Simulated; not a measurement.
# LiBr (model cell, started as zinc blende): vibrational entropy S against temperature, fitted and tested on a withheld row

System: LiBr (model cell, started as zinc blende), 1 Li and 1 Br in the cell, space group F-43m. Cell as run: a = 4.106, b = 4.106, c = 4.106 Å, angles 60.0, 60.0, 60.0°, 2 atoms. From the study “LiBr (model cell, started as zinc blende): phonons and vibrational spectra”.

Method: DFT PBEsol, scalar-relativistic, plane waves, PAW. Settings shared by all rows: cutoff 420 eV, 8×8×8 k-mesh, 4×4×4 q-mesh, fixed occupations. The program's warnings: phonon interpolation lacks quadrupole term. Without the field, the optical modes at Γ form one degenerate level at 291 cm⁻¹. With the macroscopic field of the longitudinal modes the top of the zone-centre spectrum lies at 377 cm⁻¹, against 291 cm⁻¹ without it. The starting cell was built on a prototype and not taken from a measurement, so the phase need not exist. These are harmonic frequencies at zero temperature: anharmonic shifts, linewidths and thermal expansion are left out.

Harmonic thermodynamic functions per atom, from the density of states. Interpolated from a 4×4×4 q mesh.

Computed values, one withheld:

```tsv
temperature (K)	vibrational entropy S (J/mol-atom/K)
0	0.00
50	7.00
100	15.03
200	27.23
300	36.04
400	42.72
500	48.04
600	52.46
700	?
800	59.50
900	62.41
1000	65.01
```

**Question.** Fit the rows given and predict the vibrational entropy S at temperature = 700 K.

**Law.** At high temperature the harmonic entropy is S = 3R [ln(T/θ₀) + 1] + b/T², with kθ₀ the geometric mean of ħω, so S − 3R ln T is a straight line in 1/T² (3R = 24.943 J/(mol K), T in K). Only rows from 300 K up are used. In symbols, S − 3R ln T = c0 + c1 (10⁴/T²), with vibrational entropy S in J/mol-atom/K.

**Fit.** Least squares on 7 rows: the means are 0.0399084 for 10⁴/T² and -106.976 for S − 3R ln T; the sums about the means are Sxx = 0.00797109 and Sxy = 0.0839046. So c1 = Sxy/Sxx = 10.5261 and c0 = -106.976 − c1 × 0.0399084 = -107.396.

```tsv
temperature (K)	10⁴/T²	S − 3R ln T	computed	fit	computed − fit
300	0.11111	-106.2317	36.04	36.045	-0.005
400	0.0625	-106.7275	42.72	42.709	0.011
500	0.04	-106.9735	48.04	48.038	0.002
600	0.027778	-107.1012	52.46	52.458	0.002
800	0.015625	-107.2369	59.50	59.505	-0.005
900	0.012346	-107.2649	62.41	62.409	0.001
1000	0.01	-107.2929	65.01	65.012	-0.002
```

The intercept is 3R (1 − ln θ₀), so θ₀ = exp(1 − c0/3R) = 201 K, or 140 cm⁻¹.

**Prediction.** At temperature = 700 K, 10⁴/T² = 0.020408, the fit gives S − 3R ln T = -107.1812, so the law predicts 56.225 J/mol-atom/K. The computed value is 56.23 J/mol-atom/K, within one unit of its last digit of the prediction. The row lies between fitted rows, so this is an interpolation.

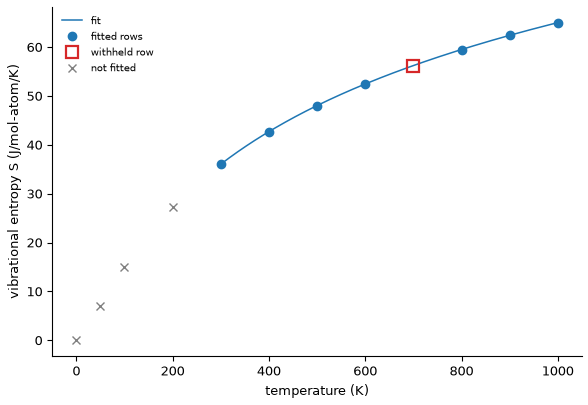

The rows, the fitted law and the withheld row.

Run time: 38 s on 4 threads of Arm Neoverse V2, shared host (DFPT phonons, PBEsol, LiBr, 2 atoms, k-mesh 8×8×8, cutoff 420 eV, q-mesh 4×4×4).

[Logs are printed without paths, hosts, clocks, repeated set-up lines and the standing remarks that a program may print on its own settings, such as how far it seeks lower states.]

[Hosts, paths, dates, database ids (printed as entryN), source tags and the programs' standing remarks are cut or masked in the printed files.]
